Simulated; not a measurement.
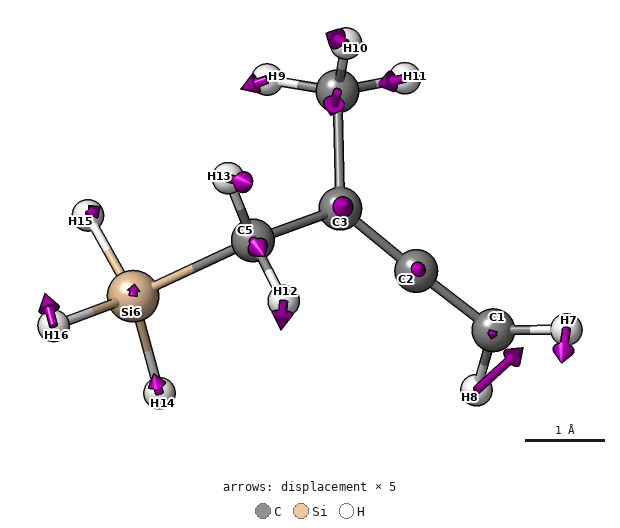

This is a relaxation of C5H10Si. The starting structure is drawn; purple arrows show the displacements, magnified 5 times. The two geometries are superimposed by the best rigid fit.

A ball-and-stick model, seen at a tilt.

The run was meant to prepare an end point of a later path (hydrogen shift) calculation, from a guessed geometry; whether the relaxed structure still is that end point isn't judged here.

Method: RHF/def2-SVP. Set-up: no spin polarisation; force threshold 0.02 eV/Å; at most 50 steps.

> Which element moves most?

Hydrogen: up to 0.19 Å, against 0.10 Å for carbon.

> Describe the change and its energy.

The largest move after the best rigid fit is that of an H atom, 0.19 Å. Largest moves by element: H 0.19 Å, C 0.10 Å, Si 0.03 Å. Among the contacts that change: C–H 1.029 → 1.093 Å, C–H 1.135 → 1.092 Å, C–H 1.049 → 1.085 Å, H–Si 1.516 → 1.482 Å. Bond angles that change, for instance: H–C–H 114.9° → 107.3°, C–C–H 115.7° → 121.3°, C–C–H 106.1° → 110.9°. The energy falls by 12.3 kcal/mol in 6 accepted moves (7 points after the start). Largest force component: 5.3 eV/Å at the start, 0.0091 eV/Å at the end. The line search rejected the trial step at point 2 of the run, counted from 0.

Limits of the set-up: Hartree-Fock leaves out electron correlation.

Run time: the run behind this (16 atoms in its input) took 13 s on 2 threads of AMD EPYC 9R45 (Zen 5), with a peak memory of 0.38 GiB. The command was `dft run input.yaml --threads 2 --pin off --max-ram 3072MiB --backend cpu --events-out ev --progress --plain --runs-dir out`. The host was shared, and the program was a development build.
